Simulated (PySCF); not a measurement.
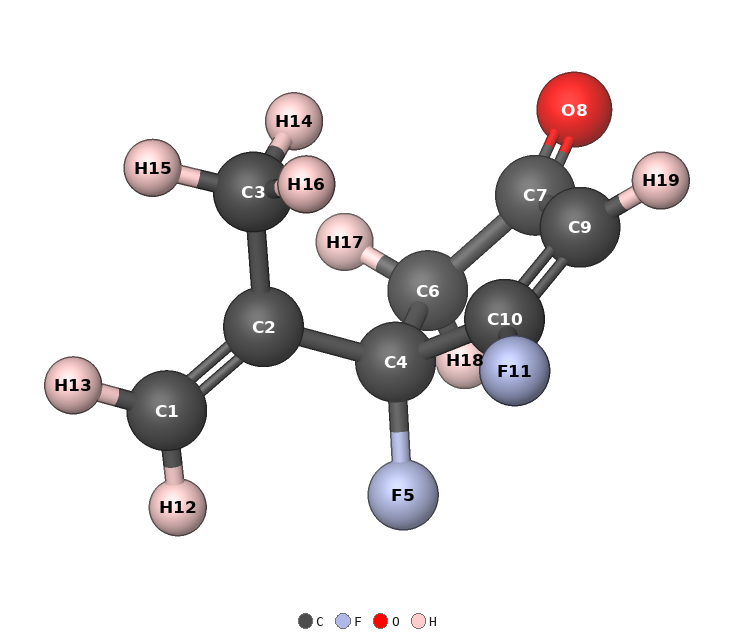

The geometry was computed by an optimisation with GFN2-xTB. No frequency run is at hand to confirm it as a minimum. Electric field gradients from the ground-state density, PBE0/pcSseg-1 (PySCF 2.14.0), non-relativistic apart from any core potentials.

Give the largest field-gradient component, the quadrupole coupling constant and the asymmetry for 17O at O8 (Q = −25.6 mb), 2H at H12 (Q = 2.86 mb), 2H at H13 (Q = 2.86 mb).

```
atom  V_zz (a.u.)  e²qQ/h (MHz)     η
  O8       −1.908         11.48  0.41
 H12        0.335         0.225  0.04
 H13        0.338         0.227  0.05
```

Timing: the PBE0/pcSseg-1 NMR shielding run behind this (19 atoms in its input) needed 77 s of wall time on one thread of Intel Xeon Platinum 8375C, with a peak memory of 1.1 GiB. The host was shared, so the time is rough.
